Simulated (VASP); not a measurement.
# EuAl2Ga2: structure and properties in VASP

What structure does EuAl2Ga2 take at this level, and what are its properties? The steps: magnetic order: ferromagnetic, magnetic order: antiferromagnetic, q = (0, 0, 1/2), magnetic order: antiferromagnetic, q = (1/2, 1/2, 1/2), magnetic order: antiferromagnetic, q = (1/2, 0, 0), the orders side by side, relaxing cell and atoms (AM05 + U), single point with fields (AM05 + U), bands along the symmetry lines (AM05 + U), density of states (AM05 + U), zone-centre phonons (AM05 + U) and electric field gradients (AM05 + U). The start is a computed cell from the Materials Project.

Calculated with VASP 6.6.1; AM05, DFT+U (Eu f 5 eV), spin-polarised from a ferromagnetic start (one magnetic atom a cell); plane waves and PAW (Eu, Al, Ga_d), in the first sound run; inputs show where later runs differ.

**1. Set-up**

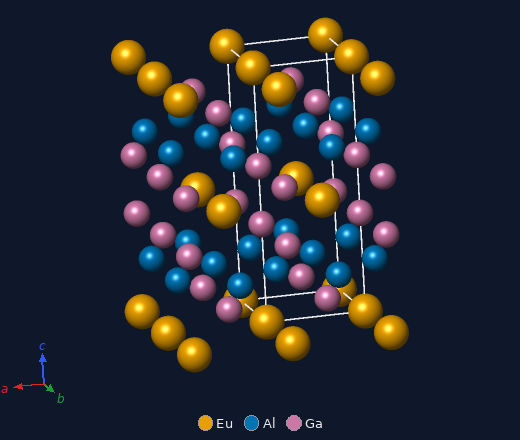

The starting structure, seen from a free direction (europium orange, aluminium blue, gallium pink). 2×2×1 cells are drawn. This picture shows the conventional cell, with its axes. Some periodic images of atoms are drawn too.

**2. Magnetic order: ferromagnetic**

The properties of a magnet depend on its order, so a few collinear patterns are compared first on the cell as listed, beginning with all moments parallel. AM05 is built from the electron gas and the surface model, and does well on lattice constants. A Hubbard U penalises fractional filling of the localised shell, which semilocal functionals favour.

File INCAR:

```
SYSTEM = EuAl2Ga2
PREC = Accurate
ENCUT = 450
EDIFF = 1E-06
NELM = 150
ISMEAR = 1
SIGMA = 0.2
LREAL = .FALSE.
ALGO = Normal
GGA = AM
NBANDS = 38
ISPIN = 2
MAGMOM = 7 0 0 0 0
LDAU = .TRUE.
LDAUTYPE = 2
LDAUL = 3 -1 -1
LDAUU = 5 0 0
LDAUJ = 0 0 0
LDAUPRINT = 1
LASPH = .TRUE.
LMAXMIX = 6
AMIX = 0.2
BMIX = 1E-04
AMIX_MAG = 0.8
BMIX_MAG = 1E-04
LORBIT = 11
LWAVE = .FALSE.
LCHARG = .FALSE.
KPAR = 8
ISIF = 2
```

File POSCAR:

```
EuAl2Ga2
1.0
    0.0000000000     -4.2723041484      0.0000000000
   -4.2723041484      0.0000000000      0.0000000000
    2.1361520742     -2.1361520742     -5.4806055178
Eu Al Ga
1 2 2
Direct
    0.0000000000      0.0000000000      0.0000000000
    0.7500000000      0.7500000000      0.5000000000
    0.2500000000      0.2500000000      0.5000000000
    0.6141216800      0.3858783200      0.7717566400
    0.3858783200      0.6141216800      0.2282433600
```

File KPOINTS:

```
Automatic mesh
0
Gamma
6 6 6
0 0 0
```

The projector-augmented-wave data sets are Eu, Al and Ga_d (PBE family, release 64).

Run with:

```bash
mpirun -np 8 vasp_std
```

The program printed:

```text
[banner, memory and clock lines left out]
running    8 mpi-ranks, on    1 nodes
 distrk:  each k-point on    1 cores,    8 groups
 distr:  one band on    1 cores,    1 groups

 POSCAR found type information on POSCAR EuAlGa
 POSCAR found :  3 types and       5 ions
|                                                                             |
|           W    W    AA    RRRRR   N    N  II  N    N   GGGG   !!!           |
|           W    W   A  A   R    R  NN   N  II  NN   N  G    G  !!!           |
|           W    W  A    A  R    R  N N  N  II  N N  N  G       !!!           |
|           W WW W  AAAAAA  RRRRR   N  N N  II  N  N N  G  GGG   !            |
|           WW  WW  A    A  R   R   N   NN  II  N   NN  G    G                |
|           W    W  A    A  R    R  N    N  II  N    N   GGGG   !!!           |
|                                                                             |
|     For optimal performance we recommend to set                             |
|       NCORE = 2 up to number-of-cores-per-socket                            |
|     NCORE specifies how many cores store one orbital (NPAR=cpu/NCORE).      |
|     This setting can greatly improve the performance of VASP for DFT.       |
|     The default, NCORE=1 might be grossly inefficient on modern             |
|     multi-core architectures or massively parallel machines. Do your        |
|     Unfortunately you need to use the default for GW and RPA                |
|     calculations (for HF NCORE is supported but not extensively tested      |
|     yet).                                                                   |
|                                                                             |

|                                                                             |
|               ----> ADVICE to this user running VASP <----                  |
|                                                                             |
|     You enforced a specific xc type in the INCAR file but a different       |
|     [... a line on the potential file left out ...]
|     I HOPE YOU KNOW WHAT YOU ARE DOING!                                     |
|                                                                             |

 LDA part: xc-table for (Slater+PW92), standard interpolation
 POSCAR, INCAR and KPOINTS ok, starting setup
 FFT: planning ... GRIDC
 FFT: planning ... GRID_SOFT
 FFT: planning ... GRID
 WAVECAR not read
 entering main loop
       N       E                     dE             d eps       ncg     rms          rms(c)
DAV:   1     0.327912387494E+03    0.32791E+03   -0.18604E+04  6310   0.397E+03
DAV:   2     0.425947128685E+02   -0.28532E+03   -0.24957E+03  6112   0.542E+02
DAV:   3    -0.156376887903E+02   -0.58232E+02   -0.56918E+02  5688   0.157E+02
DAV:   4    -0.213657383286E+02   -0.57280E+01   -0.56748E+01  7818   0.458E+01
DAV:   5    -0.219719265276E+02   -0.60619E+00   -0.60506E+00  8582   0.136E+01    0.324E+01
DAV:   6    -0.271616644716E+02   -0.51897E+01   -0.10845E+00  7472   0.155E+01    0.169E+01
DAV:   7    -0.271741301740E+02   -0.12466E-01   -0.81129E-01  8098   0.155E+01    0.114E+01
DAV:   8    -0.271568316780E+02    0.17298E-01   -0.16354E-01  7856   0.577E+00    0.816E+00
DAV:   9    -0.271374570604E+02    0.19375E-01   -0.43739E-02  8244   0.317E+00    0.427E+00
DAV:  10    -0.271380556770E+02   -0.59862E-03   -0.42312E-02  7362   0.378E+00    0.272E+00
DAV:  11    -0.271360849478E+02    0.19707E-02   -0.93368E-03  7700   0.155E+00    0.123E+00
DAV:  12    -0.271347612520E+02    0.13237E-02   -0.38001E-03  8096   0.984E-01    0.428E-01
DAV:  13    -0.271344781972E+02    0.28305E-03   -0.12629E-03  7382   0.280E-01    0.179E-01
DAV:  14    -0.271344904904E+02   -0.12293E-04   -0.16101E-04  7728   0.831E-02    0.711E-02
DAV:  15    -0.271344860692E+02    0.44213E-05   -0.41460E-05  8216   0.725E-02    0.359E-02
DAV:  16    -0.271344856352E+02    0.43393E-06   -0.74113E-06  6464   0.134E-02
   1 F= -.27134486E+02 E0= -.27133569E+02  d E =-.274944E-02  mag=     7.0320
```

The job ended after 30 s (8 MPI ranks of AMD EPYC 9R45, shared host; peak memory 2.8 GiB).

Lines that name or quote the potential files are left out of all logs, and their timing lines are given in words.

OUTCAR, selected parts (step 2):

```text
ion  position               nearest neighbor table
   1  0.000  0.000  0.000-
   2  0.750  0.750  0.500-   4 2.60   5 2.60   5 2.60   4 2.60   3 3.02   3 3.02   3 3.02   3 3.02

  LATTYP: Found a body centered tetragonal cell.
 ALAT       =     4.2723041484
 C/A-ratio  =     2.5656438902

 Subroutine GETGRP returns: Found 16 space group operations
 (whereof 16 operations were pure point group operations)

The static configuration has the point symmetry D_4h.

 Found     30 irreducible k-points:

   k-points           NKPTS =     30   k-points in BZ     NKDIM =     30   number of bands    NBANDS=     38

   dimension x,y,z NGX =    30 NGY =   30 NGZ =   48
   dimension x,y,z NGXF=    60 NGYF=   60 NGZF=   96

   ENCUT  =  450.0 eV  33.07 Ry    5.75 a.u.   7.39  7.39 10.82*2*pi/ulx,y,z

   NELECT =      49.0000    total number of electrons

 k-points in reciprocal lattice and weights: Automatic mesh
   0.00000000  0.00000000  0.00000000       0.005
   0.16666667  0.00000000  0.00000000       0.037
   0.33333333  0.00000000 -0.00000000       0.037
   0.50000000  0.00000000  0.00000000       0.019
   0.16666667  0.16666667  0.00000000       0.019
   0.33333333  0.16666667 -0.00000000       0.074
   0.50000000  0.16666667 -0.00000000       0.074
  -0.33333333  0.16666667  0.00000000       0.074
  -0.16666667  0.16666667  0.00000000       0.037
[...]
-0.16666667  0.16666667  0.33333333       0.019
   0.00000000  0.00000000  0.50000000       0.005

atom =   1  type =  1  l = 3

 onsite density matrix

spin component  1

  0.9662 -0.0000  0.0000 -0.0000 -0.0000  0.0000 -0.0000
 -0.0000  0.9553 -0.0000  0.0000  0.0000  0.0000 -0.0000
  0.0000 -0.0000  0.9676 -0.0000  0.0000  0.0000 -0.0000
 -0.0000  0.0000 -0.0000  0.9688 -0.0000 -0.0000  0.0000
 -0.0000  0.0000  0.0000 -0.0000  0.9676 -0.0000 -0.0000
  0.0000  0.0000  0.0000 -0.0000 -0.0000  0.9695  0.0000
 -0.0000 -0.0000 -0.0000  0.0000 -0.0000  0.0000  0.9662

spin component  2

  0.0009  0.0000 -0.0003  0.0000 -0.0000 -0.0000 -0.0000
  0.0000  0.0018  0.0000  0.0000 -0.0000 -0.0000 -0.0000
 -0.0003  0.0000  0.0008  0.0000  0.0000  0.0000 -0.0000
  0.0000  0.0000  0.0000  0.0009  0.0000 -0.0000 -0.0000
 -0.0000 -0.0000  0.0000  0.0000  0.0008 -0.0000  0.0003
 -0.0000 -0.0000  0.0000 -0.0000 -0.0000  0.0013 -0.0000
 -0.0000 -0.0000 -0.0000 -0.0000  0.0003 -0.0000  0.0009

 occupancies and eigenvectors

  o =  0.0006  v =  0.0000  0.0000  0.0000  0.0000  0.0000  0.0000  0.0000 -0.0015 -0.0000 -0.0016  0.0000 -0.7389 -0.0000  0.6738      0.0000  0.0000  0.0000  0.0000  0.0000  0.0000  0.0000  0.0000  0.0000  0.0000  0.0000  0.0000  0.0000  0.0000
  o =  0.0006  v =  0.0000  0.0000  0.0000  0.0000  0.0000  0.0000  0.0000  0.6738 -0.0000  0.7389 -0.0000 -0.0016  0.0000  0.0015      0.0000  0.0000  0.0000  0.0000  0.0000  0.0000  0.0000  0.0000  0.0000  0.0000  0.0000  0.0000  0.0000  0.0000
  o =  0.0009  v =  0.0000  0.0000  0.0000  0.0000  0.0000  0.0000  0.0000  0.0000  0.0000  0.0000  1.0000  0.0000  0.0000 -0.0000      0.0000  0.0000  0.0000  0.0000  0.0000  0.0000  0.0000  0.0000  0.0000  0.0000  0.0000  0.0000  0.0000  0.0000
  o =  0.0011  v =  0.0000  0.0000  0.0000  0.0000  0.0000  0.0000  0.0000 -0.0011 -0.0000  0.0010  0.0000 -0.6738 -0.0000 -0.7389      0.0000  0.0000  0.0000  0.0000  0.0000  0.0000  0.0000  0.0000  0.0000  0.0000  0.0000  0.0000  0.0000  0.0000
  o =  0.0011  v =  0.0000  0.0000  0.0000  0.0000  0.0000  0.0000  0.0000  0.7389 -0.0000 -0.6738 -0.0000 -0.0010  0.0000 -0.0011      0.0000  0.0000  0.0000  0.0000  0.0000  0.0000  0.0000  0.0000  0.0000  0.0000  0.0000  0.0000  0.0000  0.0000
  o =  0.0013  v =  0.0000  0.0000  0.0000  0.0000  0.0000  0.0000  0.0000  0.0000 -0.0000 -0.0000  0.0000  0.0000 -1.0000 -0.0000      0.0000  0.0000  0.0000  0.0000  0.0000  0.0000  0.0000  0.0000  0.0000  0.0000  0.0000  0.0000  0.0000  0.0000
  o =  0.0018  v =  0.0000  0.0000  0.0000  0.0000  0.0000  0.0000  0.0000 -0.0000 -1.0000  0.0000  0.0000  0.0000  0.0000  0.0000      0.0000  0.0000  0.0000  0.0000  0.0000  0.0000  0.0000  0.0000  0.0000  0.0000  0.0000  0.0000  0.0000  0.0000
  o =  0.9553  v =  0.0000  1.0000 -0.0000  0.0000  0.0000  0.0000  0.0000  0.0000  0.0000  0.0000  0.0000  0.0000  0.0000  0.0000      0.0000  0.0000  0.0000  0.0000  0.0000  0.0000  0.0000  0.0000  0.0000  0.0000  0.0000  0.0000  0.0000  0.0000
  o =  0.9662  v =  1.0000 -0.0000 -0.0050  0.0000  0.0000 -0.0000  0.0001  0.0000  0.0000  0.0000  0.0000  0.0000  0.0000  0.0000      0.0000  0.0000  0.0000  0.0000  0.0000  0.0000  0.0000  0.0000  0.0000  0.0000  0.0000  0.0000  0.0000  0.0000
  o =  0.9662  v = -0.0001 -0.0000  0.0000 -0.0000  0.0050  0.0000  1.0000  0.0000  0.0000  0.0000  0.0000  0.0000  0.0000  0.0000      0.0000  0.0000  0.0000  0.0000  0.0000  0.0000  0.0000  0.0000  0.0000  0.0000  0.0000  0.0000  0.0000  0.0000
  o =  0.9676  v =  0.0050  0.0000  1.0000  0.0000 -0.0003 -0.0000  0.0000  0.0000  0.0000  0.0000  0.0000  0.0000  0.0000  0.0000      0.0000  0.0000  0.0000  0.0000  0.0000  0.0000  0.0000  0.0000  0.0000  0.0000  0.0000  0.0000  0.0000  0.0000
  o =  0.9676  v =  0.0000 -0.0000  0.0003 -0.0000  1.0000  0.0000 -0.0050  0.0000  0.0000  0.0000  0.0000  0.0000  0.0000  0.0000      0.0000  0.0000  0.0000  0.0000  0.0000  0.0000  0.0000  0.0000  0.0000  0.0000  0.0000  0.0000  0.0000  0.0000
  o =  0.9688  v = -0.0000 -0.0000 -0.0000  1.0000  0.0000 -0.0000  0.0000  0.0000  0.0000  0.0000  0.0000  0.0000  0.0000  0.0000      0.0000  0.0000  0.0000  0.0000  0.0000  0.0000  0.0000  0.0000  0.0000  0.0000  0.0000  0.0000  0.0000  0.0000
  o =  0.9695  v =  0.0000 -0.0000  0.0000  0.0000 -0.0000  1.0000 -0.0000  0.0000  0.0000  0.0000  0.0000  0.0000  0.0000  0.0000      0.0000  0.0000  0.0000  0.0000  0.0000  0.0000  0.0000  0.0000  0.0000  0.0000  0.0000  0.0000  0.0000  0.0000

 average (electrostatic) potential at core
       1 -35.3717       2 -74.6690       3 -74.6690       4 -64.3676       5 -64.3676

 E-fermi :   5.6947

 spin component 1
 k-point     1 :       0.0000    0.0000    0.0000
  band No.  band energies     occupation
    ...
     24       4.5077      1.00000
     25       4.5205      1.00000
     26       4.5785      1.00000
     27       5.2730      1.00554
     28       5.4112      1.03111
     29       6.2052     -0.00091
     30       6.2346     -0.00045
     31       6.2346     -0.00045
     32       8.7875     -0.00000
     33       8.9244     -0.00000
    ...

 k-point     2 :       0.1667    0.0000    0.0000
  band No.  band energies     occupation
    ...
     23       4.4999      1.00000
     24       4.5125      1.00000
     25       4.5226      1.00000
     26       4.5955      1.00000
     27       4.6087      1.00000
     28       5.7248      0.37448
     29       5.7602      0.23864
     30       6.7653     -0.00000
     31       7.2253     -0.00000
     32       9.3023     -0.00000
    ...

 k-point     3 :       0.3333    0.0000   -0.0000
  band No.  band energies     occupation
    ...
     24       4.5146      1.00000
     25       4.5167      1.00000
     26       4.5863      1.00000
     27       4.6369      1.00000
     28       5.3258      1.01278
     29       5.7966      0.12473
     30       7.4796     -0.00000
     31       7.7996     -0.00000
     32       8.0394     -0.00000
     33       9.3343     -0.00000
    ...

 k-point     4 :       0.5000    0.0000    0.0000
  band No.  band energies     occupation
    ...
     25       4.5337      1.00000
     26       4.5645      1.00000
     27       5.2339      1.00265
     28       5.3264      1.01289
     29       5.6491      0.68765
     30       6.9164     -0.00000
     31       7.0162     -0.00000
     32       7.2198     -0.00000
     33       9.1954     -0.00000
     34       9.9387      0.00000
    ...

 k-point     5 :       0.1667    0.1667    0.0000
  band No.  band energies     occupation
    ...
     24       4.5078      1.00000
     25       4.5173      1.00000
     26       4.5512      1.00000
     27       4.5827      1.00000
     28       4.7702      1.00000
     29       7.2786     -0.00000
     30       7.4152     -0.00000
     31       7.9114     -0.00000
     32       8.1807     -0.00000
     33       9.1703     -0.00000
    ...

 k-point     6 :       0.3333    0.1667   -0.0000
  band No.  band energies     occupation
    ...
     24       4.5089      1.00000
     25       4.5170      1.00000
     26       4.5269      1.00000
     27       4.5761      1.00000
     28       4.6291      1.00000
     29       7.1846     -0.00000
     30       7.5480     -0.00000
     31       7.8947     -0.00000
     32       8.7907     -0.00000
     33       9.2515     -0.00000
    ...

  Total       -0.4368870     -0.4368870     -0.3782394      0.0000000      0.0000000      0.0000000
  in kB       -6.9972414     -6.9972414     -6.0579331      0.0000000      0.0000000      0.0000000
  external PRESSURE =      -6.6841386 kB  Pullay stress =       0.0000000 kB

  energy-cutoff  :      450.00
  volume of cell :      100.04
      direct lattice vectors                 reciprocal lattice vectors
     0.000000000 -4.272304148  0.000000000     0.000000000 -0.234065733  0.091230795
    -4.272304148  0.000000000  0.000000000    -0.234065733  0.000000000 -0.091230795
     2.136152074 -2.136152074 -5.480605518     0.000000000  0.000000000 -0.182461591

 POSITION                                       TOTAL-FORCE (eV/Angst)
 -----------------------------------------------------------------------------------
      0.00000      0.00000      0.00000        -0.000000     -0.000000      0.000000
     -2.13615     -4.27230     -2.74030         0.000000     -0.000000      0.000000
      0.00000     -2.13615     -2.74030        -0.000000      0.000000     -0.000000
     -0.00000     -4.27230     -4.22969        -0.000000     -0.000000     -0.054873
     -2.13615     -2.13615     -1.25091        -0.000000     -0.000000      0.054873
 -----------------------------------------------------------------------------------
    total drift:                               -0.000000     -0.000000     -0.000000

  FREE ENERGIE OF THE ION-ELECTRON SYSTEM (eV)
  ---------------------------------------------------
  free  energy   TOTEN  =       -27.1344856352 eV

  energy  without entropy=      -27.1317361958  energy(sigma->0) =      -27.13356916

 total charge
# of ion       s       p       d       f       tot
--------------------------------------------------
    1        2.026   5.710   0.336   6.761  14.833
    2        0.410   0.361   0.000   0.000   0.771
    3        0.410   0.361   0.000   0.000   0.771
    4        0.918   0.902   9.947   0.000  11.767
    5        0.918   0.902   9.947   0.000  11.767
--------------------------------------------------
tot          4.682   8.236  20.229   6.761  39.908

 magnetization (x)
# of ion       s       p       d       f       tot
--------------------------------------------------
    1       -0.008  -0.083   0.068   6.747   6.725
    2       -0.006  -0.004   0.000   0.000  -0.009
    3       -0.006  -0.004   0.000   0.000  -0.009
    4       -0.004  -0.009   0.002   0.000  -0.011
    5       -0.004  -0.009   0.002   0.000  -0.011
--------------------------------------------------
tot         -0.027  -0.107   0.072   6.747   6.684

[... 6 further parts left out ...]
```

The k-mesh is coarse for a metal. The PAW data sets were made with PBE, which is usual practice but a small mismatch for other functionals.

This step gave:

- electronic steps: 16
- electrons: 49
- bands: 38
- irreducible k points: 30
- symmetry operations: 16
- free energy (TOTEN): -27.13 eV
- energy at zero smearing: -27.13 eV
- Fermi energy: 5.695 eV
- pressure: -0.6684 GPa
- moment of the cell, from the last line of the log: 7.032 μB
- metallic: yes

Spin moment in the PAW sphere by atom:

```tsv
atom	spin moment in the PAW sphere (μB)
Eu1	6.72
Al2	-0.01
Al3	-0.01
Ga4	-0.01
Ga5	-0.01
```

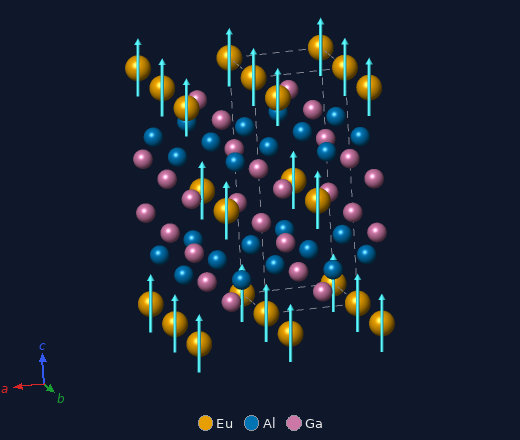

Spin moment in the PAW sphere as arrows, the longest 6.72 μB. Up and down stand for the sign. Arrows give size and sign along the axis of quantisation, drawn up and down the page. 2×2×1 conventional cells are drawn. Some periodic images of atoms are drawn too.

Force by atom:

```tsv
atom	x (eV/Å)	y (eV/Å)	z (eV/Å)	size
Eu1	0.0000	0.0000	0.0000	0.0000
Al2	0.0000	0.0000	0.0000	0.0000
Al3	0.0000	0.0000	0.0000	0.0000
Ga4	0.0000	0.0000	-0.0549	0.0549
Ga5	0.0000	0.0000	0.0549	0.0549
```

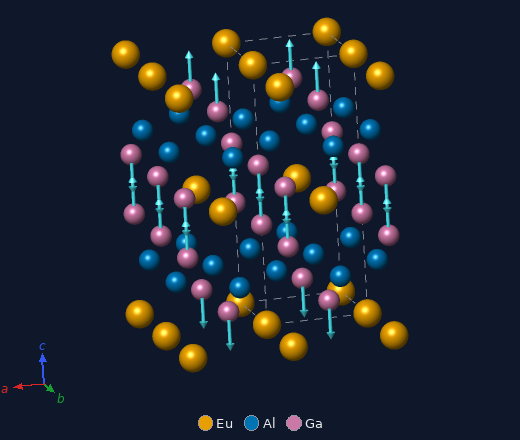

Force as arrows, the longest 0.0549 eV/Å. 2×2×1 conventional cells are drawn. Some periodic images of atoms are drawn too.

The run ends ferromagnetic with a largest moment of 6.72 μB, and the mesh shows no gap.

(Continued in part 2 of 10.)

[Lines on the potential files, build, host, timing and source positions are cut from VASP's logs without a mark.]

[Logs are printed without paths, hosts, clocks, repeated set-up lines and the standing remarks that a program may print on its own settings, such as how far it seeks lower states.]

[Hosts, paths, dates, database ids (printed as entryN), source tags and the programs' standing remarks are cut or masked in the printed files.]

[A measured line is paired with the nearest computed mode of its activity, which favours agreement.]

[In band tables of VASP the shares of atoms and orbitals are scaled to a sum of 1 inside the atoms' spheres.]
